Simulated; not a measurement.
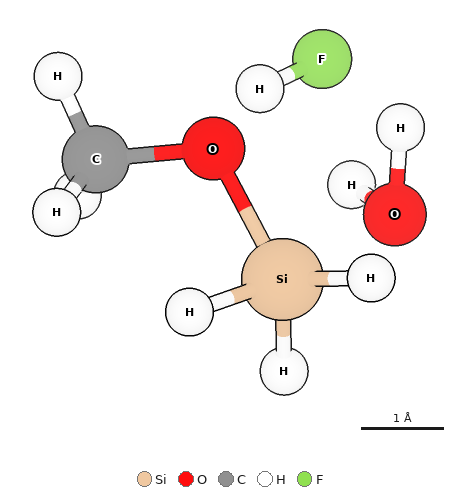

*The structure as given in the input (ball-and-stick view, seen at a tilt).*

Bond lengths as drawn: C–H 1.11 to 1.12 Å, C–O 1.47 Å, F–H 1.10 Å, H–O 1.08 Å, H–Si 1.46 to 1.47 Å and O–Si 1.84 Å.

CH₉FO₂Si: molecular dynamics (part 1 of 3)

The run: molecular dynamics of CH₉FO₂Si. Method and program: RKS PBE/STO-3G.

It belongs to a series of runs on one base structure; here: dynamics from the highest image of the converged band.

**Input**
```yaml
crystal:
  periodic: [false, false, false]
  atoms:
    - { symbol: Si, position_ang: [-0.746218, 0.083796, 1.14004] }
    - { symbol: O, position_ang: [0.070583, 0.562699, -0.442209] }
    - { symbol: C, position_ang: [-0.727611, 0.268322, -1.635795] }
    - { symbol: H, position_ang: [-2.022333, 0.616948, 0.634066] }
    - { symbol: H, position_ang: [-1.146389, -1.292566, 1.443935] }
    - { symbol: H, position_ang: [-0.527565, 0.946495, 2.299585] }
    - { symbol: H, position_ang: [1.427414, -1.165378, 0.683474] }
    - { symbol: O, position_ang: [1.107016, -0.592928, 1.538348] }
    - { symbol: H, position_ang: [1.285803, 0.148225, -0.580862] }
    - { symbol: F, position_ang: [2.264815, -0.280581, -0.327428] }
    - { symbol: H, position_ang: [-1.777491, 0.61438, -1.496769] }
    - { symbol: H, position_ang: [-0.280821, 0.811629, -2.499868] }
    - { symbol: H, position_ang: [-0.75263, -0.823242, -1.886177] }
    - { symbol: H, position_ang: [1.825425, 0.102303, 1.129959] }
basis:
  gaussian: { orbitals: STO-3G }
hamiltonian:
  xc: pbe
md:
  timestep: 0.5
  n_steps: 200
  ensemble: nve
  temperature: 300.0
  initial_velocities: maxwell_boltzmann
  seed: 4550
```

Launched with:
```bash
dft run input.yaml --threads 1 --pin off --max-ram 2048MiB --backend cpu --events-out ev --progress --plain --runs-dir out
```

**What the program printed**
```
Engine: dft, aarch64-unknown-linux-gnu
Functional definition: PBE
  parameter kappa = 0.804
  parameter beta = 0.06672455060314922
  exchange = pbe_x(kappa = kappa, mu = beta*pi^2/3)
  correlation = pbe_c(beta = beta)
556 factors; integrals over basis functions are off by at most 1.5e-5 eV
mean field evaluation 1: about -15655.1864 eV, gradient 2.4e1 eV
mean field evaluation 2: about -15655.1990 eV, gradient 2.4e1 eV
mean field evaluation 4: about -15657.0736 eV, gradient 1.7e0 eV
mean field evaluation 8: about -15656.9717 eV, gradient 1.1e-1 eV
mean field evaluation 16: about -15656.9717 eV, gradient 8.7e-6 eV
mean field -15656.97172443 eV, -575.3830981963 hartree, gradient 8.7e-6 eV, S^2 0.000000; 0 other end points of the search recorded, 0 dependent functions left out
the calculation of the forces begins
reference -15656.97174809 eV, -575.3830990655 hartree; 27, 27 occupied and 11, 11 virtual orbitals, 556 factors
md step     0: t =     0.00 fs  T =   300.0 K  F+E_penalty+E_count = -15656.97172443 eV  E_kin = 0.465336 eV  conserved = -15656.50638844 eV  (25 SCF iters)
these checks for a lower state are left out or cut short: starts, cluster_reference, orbital_swaps, neighbouring_geometries, increment
556 factors; integrals over basis functions are off by at most 1.6e-5 eV
mean field -15656.95574020 eV, -575.3825107864 hartree, gradient 1.9e-5 eV, S^2 0.000000; 0 other end points of the search recorded, 0 dependent functions left out
the calculation of the forces begins
reference -15656.95576388 eV, -575.3825116567 hartree; 27, 27 occupied and 11, 11 virtual orbitals, 556 factors
md step     1: t =     0.50 fs  T =   290.0 K  F+E_penalty+E_count = -15656.95574020 eV  E_kin = 0.449790 eV  conserved = -15656.50594996 eV  (29 SCF iters)
[... from here on the SCF iterations and repeated set-up lines of each step are left out, up to the last step ...]
md step     2: t =     1.00 fs  T =   263.2 K  F+E_penalty+E_count = -15656.91335413 eV  E_kin = 0.408215 eV  conserved = -15656.50513910 eV  (28 SCF iters)
md step     3: t =     1.50 fs  T =   227.3 K  F+E_penalty+E_count = -15656.85685695 eV  E_kin = 0.352626 eV  conserved = -15656.50423104 eV  (29 SCF iters)
md step     4: t =     2.00 fs  T =   191.4 K  F+E_penalty+E_count = -15656.80036543 eV  E_kin = 0.296919 eV  conserved = -15656.50344626 eV  (29 SCF iters)
md step     5: t =     2.50 fs  T =   163.3 K  F+E_penalty+E_count = -15656.75625194 eV  E_kin = 0.253321 eV  conserved = -15656.50293067 eV  (29 SCF iters)
md step     6: t =     3.00 fs  T =   148.2 K  F+E_penalty+E_count = -15656.73270269 eV  E_kin = 0.229939 eV  conserved = -15656.50276414 eV  (22 SCF iters)
md step     7: t =     3.50 fs  T =   147.9 K  F+E_penalty+E_count = -15656.73236777 eV  E_kin = 0.229400 eV  conserved = -15656.50296787 eV  (22 SCF iters)
md step     8: t =     4.00 fs  T =   160.2 K  F+E_penalty+E_count = -15656.75200697 eV  E_kin = 0.248501 eV  conserved = -15656.50350625 eV  (29 SCF iters)
md step     9: t =     4.50 fs  T =   179.8 K  F+E_penalty+E_count = -15656.78311770 eV  E_kin = 0.278839 eV  conserved = -15656.50427846 eV  (29 SCF iters)
md step    10: t =     5.00 fs  T =   198.9 K  F+E_penalty+E_count = -15656.81365964 eV  E_kin = 0.308554 eV  conserved = -15656.50510571 eV  (29 SCF iters)
md step    11: t =     5.50 fs  T =   209.7 K  F+E_penalty+E_count = -15656.83102131 eV  E_kin = 0.325292 eV  conserved = -15656.50572979 eV  (29 SCF iters)
md step    12: t =     6.00 fs  T =   206.5 K  F+E_penalty+E_count = -15656.82612606 eV  E_kin = 0.320262 eV  conserved = -15656.50586377 eV  (29 SCF iters)
md step    13: t =     6.50 fs  T =   188.5 K  F+E_penalty+E_count = -15656.79778174 eV  E_kin = 0.292456 eV  conserved = -15656.50532558 eV  (29 SCF iters)
md step    14: t =     7.00 fs  T =   161.8 K  F+E_penalty+E_count = -15656.75517030 eV  E_kin = 0.250944 eV  conserved = -15656.50422614 eV  (28 SCF iters)
md step    15: t =     7.50 fs  T =   137.2 K  F+E_penalty+E_count = -15656.71578320 eV  E_kin = 0.212737 eV  conserved = -15656.50304597 eV  (27 SCF iters)
md step    16: t =     8.00 fs  T =   126.1 K  F+E_penalty+E_count = -15656.69796778 eV  E_kin = 0.195561 eV  conserved = -15656.50240727 eV  (27 SCF iters)
md step    17: t =     8.50 fs  T =   134.7 K  F+E_penalty+E_count = -15656.71163183 eV  E_kin = 0.209002 eV  conserved = -15656.50262985 eV  (27 SCF iters)
md step    18: t =     9.00 fs  T =   161.2 K  F+E_penalty+E_count = -15656.75348201 eV  E_kin = 0.249979 eV  conserved = -15656.50350274 eV  (24 SCF iters)
md step    19: t =     9.50 fs  T =   197.0 K  F+E_penalty+E_count = -15656.81005397 eV  E_kin = 0.305550 eV  conserved = -15656.50450354 eV  (28 SCF iters)
md step    20: t =    10.00 fs  T =   232.3 K  F+E_penalty+E_count = -15656.86546355 eV  E_kin = 0.360267 eV  conserved = -15656.50519627 eV  (27 SCF iters)
md step    21: t =    10.50 fs  T =   259.7 K  F+E_penalty+E_count = -15656.90819667 eV  E_kin = 0.402778 eV  conserved = -15656.50541906 eV  (28 SCF iters)
md step    22: t =    11.00 fs  T =   276.4 K  F+E_penalty+E_count = -15656.93393437 eV  E_kin = 0.428702 eV  conserved = -15656.50523278 eV  (27 SCF iters)
md step    23: t =    11.50 fs  T =   283.7 K  F+E_penalty+E_count = -15656.94491222 eV  E_kin = 0.440120 eV  conserved = -15656.50479271 eV  (28 SCF iters)
md step    24: t =    12.00 fs  T =   285.8 K  F+E_penalty+E_count = -15656.94763466 eV  E_kin = 0.443373 eV  conserved = -15656.50426162 eV  (28 SCF iters)
md step    25: t =    12.50 fs  T =   287.9 K  F+E_penalty+E_count = -15656.95031954 eV  E_kin = 0.446544 eV  conserved = -15656.50377596 eV  (28 SCF iters)
md step    26: t =    13.00 fs  T =   294.8 K  F+E_penalty+E_count = -15656.96066886 eV  E_kin = 0.457226 eV  conserved = -15656.50344236 eV  (28 SCF iters)
md step    27: t =    13.50 fs  T =   309.9 K  F+E_penalty+E_count = -15656.98409743 eV  E_kin = 0.480757 eV  conserved = -15656.50334066 eV  (26 SCF iters)
md step    28: t =    14.00 fs  T =   334.5 K  F+E_penalty+E_count = -15657.02243317 eV  E_kin = 0.518916 eV  conserved = -15656.50351668 eV  (27 SCF iters)
md step    29: t =    14.50 fs  T =   367.0 K  F+E_penalty+E_count = -15657.07320355 eV  E_kin = 0.569237 eV  conserved = -15656.50396653 eV  (27 SCF iters)
md step    30: t =    15.00 fs  T =   403.0 K  F+E_penalty+E_count = -15657.12977722 eV  E_kin = 0.625168 eV  conserved = -15656.50460939 eV  (26 SCF iters)
md step    31: t =    15.50 fs  T =   436.8 K  F+E_penalty+E_count = -15657.18274703 eV  E_kin = 0.677482 eV  conserved = -15656.50526520 eV  (26 SCF iters)
md step    32: t =    16.00 fs  T =   462.3 K  F+E_penalty+E_count = -15657.22281324 eV  E_kin = 0.717143 eV  conserved = -15656.50566979 eV  (26 SCF iters)
md step    33: t =    16.50 fs  T =   476.6 K  F+E_penalty+E_count = -15657.24484524 eV  E_kin = 0.739284 eV  conserved = -15656.50556126 eV  (26 SCF iters)
md step    34: t =    17.00 fs  T =   481.5 K  F+E_penalty+E_count = -15657.25168631 eV  E_kin = 0.746831 eV  conserved = -15656.50485490 eV  (27 SCF iters)
md step    35: t =    17.50 fs  T =   484.3 K  F+E_penalty+E_count = -15657.25507529 eV  E_kin = 0.751260 eV  conserved = -15656.50381517 eV  (27 SCF iters)
md step    36: t =    18.00 fs  T =   495.3 K  F+E_penalty+E_count = -15657.27135938 eV  E_kin = 0.768345 eV  conserved = -15656.50301393 eV  (25 SCF iters)
md step    37: t =    18.50 fs  T =   522.1 K  F+E_penalty+E_count = -15657.31288992 eV  E_kin = 0.809912 eV  conserved = -15656.50297779 eV  (26 SCF iters)
md step    38: t =    19.00 fs  T =   565.1 K  F+E_penalty+E_count = -15657.38029656 eV  E_kin = 0.876506 eV  conserved = -15656.50379023 eV  (26 SCF iters)
md step    39: t =    19.50 fs  T =   616.5 K  F+E_penalty+E_count = -15657.46127888 eV  E_kin = 0.956229 eV  conserved = -15656.50505007 eV  (26 SCF iters)
md step    40: t =    20.00 fs  T =   664.3 K  F+E_penalty+E_count = -15657.53655665 eV  E_kin = 1.030368 eV  conserved = -15656.50618842 eV  (26 SCF iters)
md step    41: t =    20.50 fs  T =   697.4 K  F+E_penalty+E_count = -15657.58848661 eV  E_kin = 1.081691 eV  conserved = -15656.50679560 eV  (26 SCF iters)
md step    42: t =    21.00 fs  T =   709.6 K  F+E_penalty+E_count = -15657.60747968 eV  E_kin = 1.100745 eV  conserved = -15656.50673435 eV  (26 SCF iters)
md step    43: t =    21.50 fs  T =   701.6 K  F+E_penalty+E_count = -15657.59429911 eV  E_kin = 1.088204 eV  conserved = -15656.50609483 eV  (26 SCF iters)
md step    44: t =    22.00 fs  T =   679.3 K  F+E_penalty+E_count = -15657.55874265 eV  E_kin = 1.053625 eV  conserved = -15656.50511733 eV  (26 SCF iters)
md step    45: t =    22.50 fs  T =   652.3 K  F+E_penalty+E_count = -15657.51589134 eV  E_kin = 1.011772 eV  conserved = -15656.50411913 eV  (26 SCF iters)
md step    46: t =    23.00 fs  T =   630.3 K  F+E_penalty+E_count = -15657.48113331 eV  E_kin = 0.977725 eV  conserved = -15656.50340802 eV  (26 SCF iters)
md step    47: t =    23.50 fs  T =   620.4 K  F+E_penalty+E_count = -15657.46541220 eV  E_kin = 0.962244 eV  conserved = -15656.50316823 eV  (26 SCF iters)
md step    48: t =    24.00 fs  T =   624.7 K  F+E_penalty+E_count = -15657.47235095 eV  E_kin = 0.968950 eV  conserved = -15656.50340065 eV  (26 SCF iters)
md step    49: t =    24.50 fs  T =   641.0 K  F+E_penalty+E_count = -15657.49815342 eV  E_kin = 0.994197 eV  conserved = -15656.50395689 eV  (26 SCF iters)
md step    50: t =    25.00 fs  T =   663.5 K  F+E_penalty+E_count = -15657.53380091 eV  E_kin = 1.029159 eV  conserved = -15656.50464166 eV  (27 SCF iters)
md step    51: t =    25.50 fs  T =   685.2 K  F+E_penalty+E_count = -15657.56811848 eV  E_kin = 1.062836 eV  conserved = -15656.50528248 eV  (26 SCF iters)
md step    52: t =    26.00 fs  T =   699.4 K  F+E_penalty+E_count = -15657.59060420 eV  E_kin = 1.084856 eV  conserved = -15656.50574839 eV  (26 SCF iters)
md step    53: t =    26.50 fs  T =   701.3 K  F+E_penalty+E_count = -15657.59374348 eV  E_kin = 1.087827 eV  conserved = -15656.50591606 eV  (26 SCF iters)
md step    54: t =    27.00 fs  T =   689.4 K  F+E_penalty+E_count = -15657.57501055 eV  E_kin = 1.069313 eV  conserved = -15656.50569761 eV  (26 SCF iters)
md step    55: t =    27.50 fs  T =   666.0 K  F+E_penalty+E_count = -15657.53810938 eV  E_kin = 1.032979 eV  conserved = -15656.50513071 eV  (26 SCF iters)
md step    56: t =    28.00 fs  T =   636.8 K  F+E_penalty+E_count = -15657.49216423 eV  E_kin = 0.987713 eV  conserved = -15656.50445169 eV  (23 SCF iters)
md step    57: t =    28.50 fs  T =   608.6 K  F+E_penalty+E_count = -15657.44795134 eV  E_kin = 0.943938 eV  conserved = -15656.50401324 eV  (26 SCF iters)
md step    58: t =    29.00 fs  T =   585.7 K  F+E_penalty+E_count = -15657.41257738 eV  E_kin = 0.908546 eV  conserved = -15656.50403183 eV  (26 SCF iters)
md step    59: t =    29.50 fs  T =   568.5 K  F+E_penalty+E_count = -15657.38622949 eV  E_kin = 0.881817 eV  conserved = -15656.50441261 eV  (26 SCF iters)
md step    60: t =    30.00 fs  T =   553.5 K  F+E_penalty+E_count = -15657.36346696 eV  E_kin = 0.858617 eV  conserved = -15656.50485023 eV  (26 SCF iters)
md step    61: t =    30.50 fs  T =   536.8 K  F+E_penalty+E_count = -15657.33765455 eV  E_kin = 0.832571 eV  conserved = -15656.50508370 eV  (27 SCF iters)
md step    62: t =    31.00 fs  T =   515.7 K  F+E_penalty+E_count = -15657.30491671 eV  E_kin = 0.799874 eV  conserved = -15656.50504277 eV  (28 SCF iters)
md step    63: t =    31.50 fs  T =   490.3 K  F+E_penalty+E_count = -15657.26539637 eV  E_kin = 0.760586 eV  conserved = -15656.50481026 eV  (27 SCF iters)
md step    64: t =    32.00 fs  T =   462.7 K  F+E_penalty+E_count = -15657.22217717 eV  E_kin = 0.717662 eV  conserved = -15656.50451548 eV  (26 SCF iters)
md step    65: t =    32.50 fs  T =   435.3 K  F+E_penalty+E_count = -15657.17938827 eV  E_kin = 0.675132 eV  conserved = -15656.50425675 eV  (26 SCF iters)
md step    66: t =    33.00 fs  T =   410.4 K  F+E_penalty+E_count = -15657.14070091 eV  E_kin = 0.636629 eV  conserved = -15656.50407188 eV  (27 SCF iters)
md step    67: t =    33.50 fs  T =   389.9 K  F+E_penalty+E_count = -15657.10866834 eV  E_kin = 0.604712 eV  conserved = -15656.50395680 eV  (26 SCF iters)
md step    68: t =    34.00 fs  T =   374.4 K  F+E_penalty+E_count = -15657.08471148 eV  E_kin = 0.580815 eV  conserved = -15656.50389619 eV  (26 SCF iters)
md step    69: t =    34.50 fs  T =   364.5 K  F+E_penalty+E_count = -15657.06929982 eV  E_kin = 0.565406 eV  conserved = -15656.50389393 eV  (26 SCF iters)
md step    70: t =    35.00 fs  T =   359.7 K  F+E_penalty+E_count = -15657.06192659 eV  E_kin = 0.557952 eV  conserved = -15656.50397460 eV  (26 SCF iters)
md step    71: t =    35.50 fs  T =   358.9 K  F+E_penalty+E_count = -15657.06082244 eV  E_kin = 0.556660 eV  conserved = -15656.50416206 eV  (26 SCF iters)
md step    72: t =    36.00 fs  T =   359.9 K  F+E_penalty+E_count = -15657.06273572 eV  E_kin = 0.558299 eV  conserved = -15656.50443713 eV  (26 SCF iters)
md step    73: t =    36.50 fs  T =   360.2 K  F+E_penalty+E_count = -15657.06336979 eV  E_kin = 0.558665 eV  conserved = -15656.50470493 eV  (27 SCF iters)
md step    74: t =    37.00 fs  T =   357.2 K  F+E_penalty+E_count = -15657.05889084 eV  E_kin = 0.554074 eV  conserved = -15656.50481659 eV  (24 SCF iters)
md step    75: t =    37.50 fs  T =   350.4 K  F+E_penalty+E_count = -15657.04813798 eV  E_kin = 0.543480 eV  conserved = -15656.50465768 eV  (26 SCF iters)
md step    76: t =    38.00 fs  T =   341.6 K  F+E_penalty+E_count = -15657.03417007 eV  E_kin = 0.529902 eV  conserved = -15656.50426800 eV  (26 SCF iters)
md step    77: t =    38.50 fs  T =   335.0 K  F+E_penalty+E_count = -15657.02349447 eV  E_kin = 0.519631 eV  conserved = -15656.50386333 eV  (26 SCF iters)
md step    78: t =    39.00 fs  T =   334.6 K  F+E_penalty+E_count = -15657.02273782 eV  E_kin = 0.519037 eV  conserved = -15656.50370042 eV  (26 SCF iters)
md step    79: t =    39.50 fs  T =   342.3 K  F+E_penalty+E_count = -15657.03480472 eV  E_kin = 0.530928 eV  conserved = -15656.50387673 eV  (26 SCF iters)
md step    80: t =    40.00 fs  T =   356.6 K  F+E_penalty+E_count = -15657.05735460 eV  E_kin = 0.553076 eV  conserved = -15656.50427876 eV  (27 SCF iters)
md step    81: t =    40.50 fs  T =   373.7 K  F+E_penalty+E_count = -15657.08437705 eV  E_kin = 0.579665 eV  conserved = -15656.50471185 eV  (26 SCF iters)
md step    82: t =    41.00 fs  T =   389.4 K  F+E_penalty+E_count = -15657.10909833 eV  E_kin = 0.604057 eV  conserved = -15656.50504113 eV  (26 SCF iters)
md step    83: t =    41.50 fs  T =   400.3 K  F+E_penalty+E_count = -15657.12618332 eV  E_kin = 0.620974 eV  conserved = -15656.50520917 eV  (26 SCF iters)
md step    84: t =    42.00 fs  T =   404.6 K  F+E_penalty+E_count = -15657.13276217 eV  E_kin = 0.627563 eV  conserved = -15656.50519961 eV  (26 SCF iters)
md step    85: t =    42.50 fs  T =   402.2 K  F+E_penalty+E_count = -15657.12879089 eV  E_kin = 0.623783 eV  conserved = -15656.50500770 eV  (26 SCF iters)
md step    86: t =    43.00 fs  T =   394.8 K  F+E_penalty+E_count = -15657.11711207 eV  E_kin = 0.612454 eV  conserved = -15656.50465817 eV  (26 SCF iters)
md step    87: t =    43.50 fs  T =   386.0 K  F+E_penalty+E_count = -15657.10303266 eV  E_kin = 0.598810 eV  conserved = -15656.50422312 eV  (27 SCF iters)
md step    88: t =    44.00 fs  T =   380.0 K  F+E_penalty+E_count = -15657.09317655 eV  E_kin = 0.589360 eV  conserved = -15656.50381617 eV  (26 SCF iters)
```

Cost: the PBE/STO-3G dynamics run behind this (14 atoms in its input) needed 7.6 min (wall time) on one thread of Arm Neoverse V2, with a peak memory of 0.094 GiB. The host was shared with other jobs. The program was a development build.
